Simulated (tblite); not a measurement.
# Run report: C3H7AlO, polarizability calculation

System: C3H7AlO, SMILES C=[CH][AlH][O]C.
Method: GFN1-xTB, R-SCC (tblite 0.8.0).

The geometry comes from this level: GFN2-xTB.

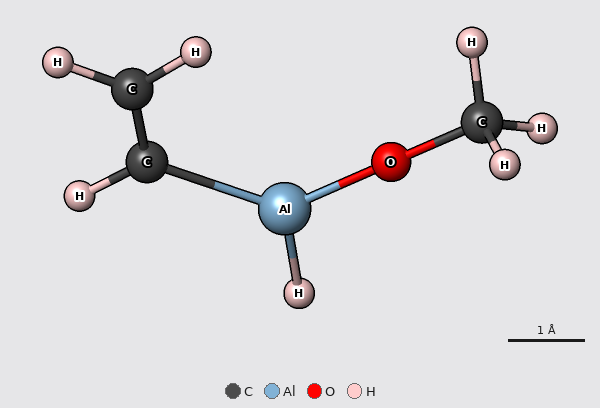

The structure (ball-and-stick view, seen at a tilt). Sticks mark near contacts.

**Input file (run.py)**
```python
import json
import numpy as np
from tblite.interface import Calculator
from tblite.library import ffi
from tblite.interface import symbols_to_numbers

symbols = list(map(str, np.loadtxt("molecule.xyz", skiprows=2, usecols=0, dtype=str, ndmin=1)))
numbers = np.array(symbols_to_numbers(symbols))
positions = np.loadtxt("molecule.xyz", skiprows=2, usecols=(1, 2, 3), ndmin=2) / 0.52917721

def dipole(field):
    tb = Calculator("GFN1-xTB", numbers, positions, charge=0, uhf=0)
    tb.set("verbosity", 0)
    tb.set("accuracy", 0.01)
    tb.add("electric-field", ffi.new("double[3]", list(field)))
    return tb.singlepoint()

F = 0.001  # field step, atomic units
res = dipole([0.0, 0.0, 0.0])
alpha = np.array([(dipole(F * v).get('dipole') - dipole(-F * v).get('dipole')) / (2 * F) for v in np.eye(3)])
print(f"E = {res.get('energy'):.8f} Eh")
print("polarizability tensor (bohr^3)")
for row in alpha:
    print("".join(f"{v:12.4f}" for v in row))
w = np.linalg.eigvalsh((alpha + alpha.T) / 2)
print("principal values", np.round(w, 3), " isotropic %.3f" % w.mean())
out = {k: np.asarray(res.get(k)).tolist() for k in ("energy", "gradient", "charges", "dipole", "orbital-energies", "orbital-occupations")}
out.update(symbols=symbols, positions=(positions * 0.529177210903).tolist(), alpha=alpha.tolist())
json.dump(out, open("results.json", "w"))
```

**File molecule.xyz**
```
12

C     -2.337770     0.057970     0.392920
C     -1.541460    -0.691640     1.153890
Al     0.424830    -0.778410     0.881100
O      1.234130     0.043930    -0.294300
C      1.926660     0.737510    -1.292930
H     -3.411640     0.117310     0.524560
H     -1.936720     0.657480    -0.414240
H     -2.012720    -1.271080     1.949140
H      1.317950    -1.642700     1.777790
H      2.229590     1.719910    -0.923050
H      1.288300     0.870310    -2.169600
H      2.818860     0.179410    -1.585270
```

Launch command:
```bash
python run.py
```

**Log**
```
E = -16.10009921 Eh
polarizability tensor (bohr^3)
     57.2097     -6.7208      2.8805
     -6.7210     36.6469     -7.5530
      2.8807     -7.5530     37.9644
principal values [29.362 42.086 60.373]  isotropic 43.940
```

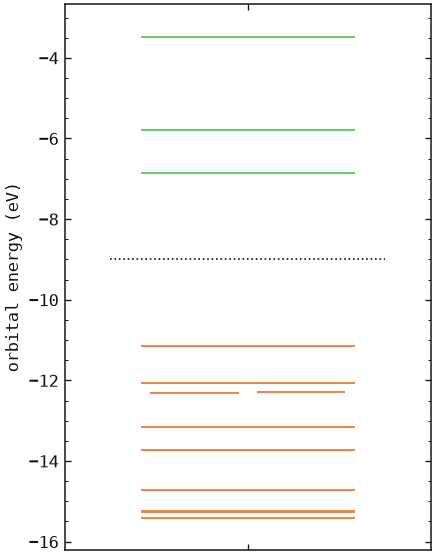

Orbital energies near the frontier; the dotted line parts filled from empty levels, and levels within 0.02 eV of each other stand side by side. Highest filled −11.15 eV, lowest empty −6.84 eV, 4.31 eV apart.

**Results in brief**

```tsv
quantity	value
outcome	converged
total energy	−16.100099 hartree
basis functions	39
largest force	1.400 eV/Å
HOMO	−11.15 eV
LUMO	−6.84 eV
dipole moment	1.01 D
hardware	1 thread of Intel Xeon @ 2.70GHz, 189 GiB of memory available, shared host
peak memory	0.068 GiB
```

Cost: the tblite run behind this (12 atoms in its input) needed 0.37 s (wall time) on one thread of Intel Xeon at 2.7 GHz. The machine was shared, so the time is rough.
